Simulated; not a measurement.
# Band gap of InSe/InSe (GaSe type bilayer) from density functionals to GW, part 2 of 2

Aim: the gap of InSe/InSe (GaSe type bilayer) at several levels of theory on one structure, with the time that each takes.

Density functionals, hybrids and G0W0, plane waves, PAW. Known limits of the many-body steps: finite bands, screening cutoff and k mesh; no spin-orbit coupling in G0W0; d shells not analysed.

So far. Step 3 (PBEsol+SOC on the 6×6×1 mesh): Over mesh and listed points the gap is 1.313 eV, from k = (0.150, 0.000, 0.000) to k = Γ. The least direct gap found is 1.346 eV, at k = Γ. On the 6×6×1 mesh alone the same run gives 1.320 eV, so that mesh misses an edge of PBEsol+SOC: 1.320 − 1.313 = +0.007 eV. PBEsol+SOC against PBEsol: 1.313 − 1.326 = −0.013 eV, with the same mesh, set of files (read in its fully relativistic form for the spin-orbit run) and cutoff, and both edges at the same k points.

### 5. G0W0@PBEsol, 6×6×1 mesh, 1133 empty bands, screening to 80 eV, PAW set soft_1 files

G0W0 replaces the xc potential by a self-energy built once from the orbitals of the start. Levels are corrected in the window of bands that the input names, at points of the mesh.

This step: G0W0 on PBEsol, plane waves, PAW; PAW set soft_1.

The input, input.yaml:

```yaml
crystal:
  lattice:
    - [3.9470669109, 0.0, 0.0]
    - [-1.9735334554, 3.4182602153, 0.0]
    - [0.0, 0.0, 51.7]
  atoms:
    - { symbol: In, position: [0.3333333333, 0.6666666667, 0.4407504161] }
    - { symbol: In, position: [0.3333333333, 0.6666666667, 0.3875115262] }
    - { symbol: Se, position: [0.6666666667, 0.3333333333, 0.4659187991] }
    - { symbol: Se, position: [0.6666666667, 0.3333333333, 0.3623337815] }
    - { symbol: In, position: [0.3333333333, 0.6666666667, 0.6124884738] }
    - { symbol: In, position: [0.3333333333, 0.6666666667, 0.5592495839] }
    - { symbol: Se, position: [0.6666666667, 0.3333333333, 0.6376662185] }
    - { symbol: Se, position: [0.6666666667, 0.3333333333, 0.5340812009] }
  periodic: [true, true, false]
kpoints:
  mp_grid: { grid: [6, 6, 1] }
hamiltonian:
  xc: pbesol
  pseudopotentials: { kind: paw, paw: { folder: soft_1 }, xc_functional: pbe }
scf:
  occupations: { method: fixed }
  convergence: { dr2_threshold: 1.0e-10 }
gw:
  n_empty_bands: 1133
  ecut_chi: 80.0
  qp_bands: [v2, c2]
  qp_kpoints: band_edges
  screening: { model: contour_deformation }
```

Started as:

```console
$ dft run input.yaml --threads 2 --pin off --max-ram 92160MiB --backend cuda --events-out ev --progress --plain --runs-dir out --devices 1 --max-vram 13GiB
```

Numbers of over 12 decimals in the logs are rounded to 6 here.

What it wrote:

```text
GPUs: using 1 of 1 available (devices: 1).
[...]
GPU FFT provider: cuFFT
GPU libraries: cuBLAS 13.8.2, cuFFT 12.4.0, cuSOLVER 12.3.4
Crystal: 8 atoms, lattice volume = 697.542 Å³
Basis set: ecut = 420 eV, 13793 PW (Γ)
Bands: 70, of which v1, the nominal top of the filled ones, is band 58 counted from 1 (57 counted from 0)
Symmetry: 12 space group operations
[...]
k-points: 7 of 36 (time reversal used)
[...]
4    60     -2.7427    -7.8274    -3.5291   -11.8011  0.7703    -2.2932    -2.2981  root *
     6    57     -7.1118   -15.0393     1.3126   -13.1161  0.7513    -7.7321    -7.7223  root
     6    58     -6.9870   -16.9434     1.9364   -14.4389  0.7295    -7.5654    -7.5550  root
     6    59     -3.6737    -6.9861    -3.1835   -10.4863  0.7786    -3.3551    -3.3570  root
     6    60     -3.4881    -7.3149    -3.2203   -10.8770  0.7744    -3.1438    -3.1462  root
[key lines of the parts left out:]
SCF converged after 12 iterations
Free energy (F): -43802.459913 eV
Fermi energy:    -5.728872 eV
```

Wall time 2.2 min (1 × NVIDIA H100 80GB HBM3 (shared by 6 runs) with 2 threads of AMD EPYC 7R13 (Zen 3), shared host); peak memory 5 GiB.

Numbers from this step:

| Item | Value |
| --- | --- |
| bands summed | 1191 |
| plane waves in the screening matrix | 1089 |
| G0W0 gap over the corrected points | 2.305 eV |
| k of the valence top | 0, 0.1667, 0 |
| k of the conduction bottom | 0, 0, 0 |
| starting gap on the mesh | 1.331 eV |
| Z at the valence top | 0.7528 |
| Z at the conduction bottom | 0.7793 |
| least direct G0W0 gap over the corrected points | 2.330 eV |

Over 6 of 7 irreducible mesh points the G0W0 gap is 2.305 eV, from k = (0.000, 0.167, 0.000) to k = Γ. The PBEsol gap of this run on the mesh is 1.331 eV. The two states that bound the G0W0 gap lie that far apart at the start, so the correction of the gap is 2.305 − 1.331 = +0.974 eV. The program's warnings for this run: eigensolver not converged.

### 6. All levels together

Each gap is the least one over the points named; times are wall times on shared hosts, not benchmarks. A G0W0 time includes the run's own self-consistent start. Runs with listed points see these and the mesh alone, so an edge that moves elsewhere is missed. Rows marked * are further runs, not shown as steps, whose inputs differ from the G0W0 step on the same start in the columns given; solver thresholds can differ too.

| level | mesh | files, cutoff | bands summed, screening | points | gap (eV) | valence top | conduction bottom | least direct gap (eV) | time |
| --- | --- | --- | --- | --- | --- | --- | --- | --- | --- |
| PBEsol | 6×6×1 | soft_1 PAW, 420 eV | - | mesh and path | 1.326 | (0.150, 0.000, 0.000) | Γ | 1.388 | 9 s |
| PBEsol+SOC | 6×6×1 | soft_1 PAW, 420 eV | - | mesh and listed points | 1.313 | (0.150, 0.000, 0.000) | Γ | 1.346 | 9 s |
| HSE06 | 6×6×1 | soft_1 PAW, 420 eV | - | mesh and listed points | 2.180 | (0.150, 0.000, 0.000) | Γ | 2.221 | 89 s |
| G0W0@PBEsol* | 6×6×1 | soft_1 PAW, 420 eV | 520, 44 eV | 6 of 7 irreducible mesh points | 2.268 | (0.000, 0.167, 0.000) | Γ | 2.308 | 56 s |
| G0W0@PBEsol | 6×6×1 | soft_1 PAW, 420 eV | 1191, 80 eV | 6 of 7 irreducible mesh points | 2.305 | (0.000, 0.167, 0.000) | Γ | 2.330 | 2.2 min |

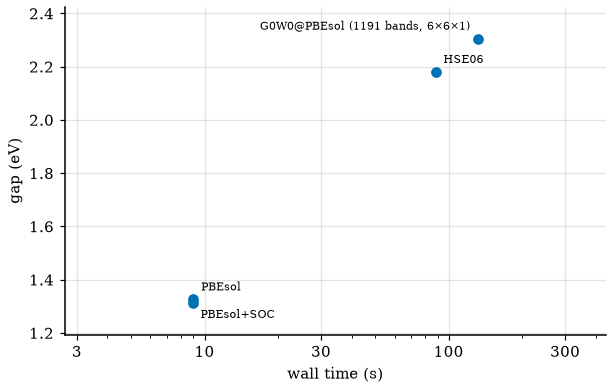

Gap against wall time for the runs shown as steps.

### 7. What came out

| Item | Value |
| --- | --- |
| PBEsol, over mesh and path | 1.326 eV |
| PBEsol+SOC, over mesh and listed points | 1.313 eV |
| HSE06, over mesh and listed points | 2.180 eV |
| G0W0@PBEsol (1191 bands, 6×6×1), over 6 of 7 irreducible mesh points | 2.305 eV |
| known limits | finite bands, screening cutoff and k mesh; no spin-orbit coupling in G0W0; d shells not analysed |

The rows run from 1.313 eV (PBEsol+SOC) to 2.305 eV (G0W0@PBEsol (1191 bands, 6×6×1)). They differ in bands and screening cutoff of G0W0 and the points over which the gap was sought as well as in level, so only pairs that share these are like for like. PBEsol+SOC against PBEsol: 1.313 − 1.326 = −0.013 eV, with the same mesh, set of files (read in its fully relativistic form for the spin-orbit run) and cutoff, and both edges at the same k points. The spin-orbit run sees mesh and listed points alone, so its gap is an upper bound: the coupling can move an edge off these points, the more so as this crystal has no centre of inversion, and the change over the zone, its sign included where it is small, is not known. HSE06 against PBEsol: 2.180 − 1.326 = +0.854 eV, with the same mesh, files and cutoff, and both edges at the same k points. G0W0@PBEsol (1191 bands, 6×6×1) moves the gap of its own start on the mesh by 2.305 − 1.331 = +0.974 eV, between the same two levels. Over mesh and path, PBEsol puts the valence top at k = (0.150, 0.000, 0.000), where no G0W0 correction was computed. The G0W0 gap over the whole zone is therefore not known from this run; at its settings it can only be equal to or under the 2.305 eV found, and no correction is carried over from another point. For the start itself the gap is 1.326 eV over mesh and path and 1.331 eV on the mesh of the G0W0 run. What spin-orbit coupling does to the G0W0 levels was not computed, so no sum with the G0W0 gap is formed. For G0W0@PBEsol: from 520 bands and 44 eV to 1191 bands and 80 eV the gap moves by 2.305 − 2.268 = +0.037 eV; bands and screening cutoff rise together, so their parts are not told apart. Two runs can't test a law of convergence, so the limit is not known. For G0W0@PBEsol (1191 bands, 6×6×1): the program's warnings for this run: eigensolver not converged. The G0W0 runs are scalar-relativistic. One-shot GW is known to converge slowly in bands for compounds with shallow d shells. The cell holds In; the filling of the d shell and its place against the gap were not analysed here. No pair of G0W0 runs that differ in the mesh alone is shown (6×6×1 is a supercell whose nearest images lie 24 Å apart), so the error from the mesh is not known here. G0W0 is shown with one set of atomic data (soft_1 PAW), so the error from the files is not known here.

[Paths, hosts, dates, memory and timing lines, banners, echoed tables and standing remarks are left out of the program output.]

[Logs are printed without paths, hosts, clocks, repeated set-up lines and the standing remarks that a program may print on its own settings, such as how far it seeks lower states.]

[Runs of the session that timed out or met a known fault of the program may be left out.]

[Cells called generated may have been cut or substituted from an entry of the Crystallography Open Database or the Materials Project.]

[Hosts, paths, dates, database ids (printed as entryN), source tags and the programs' standing remarks are cut or masked in the printed files.]
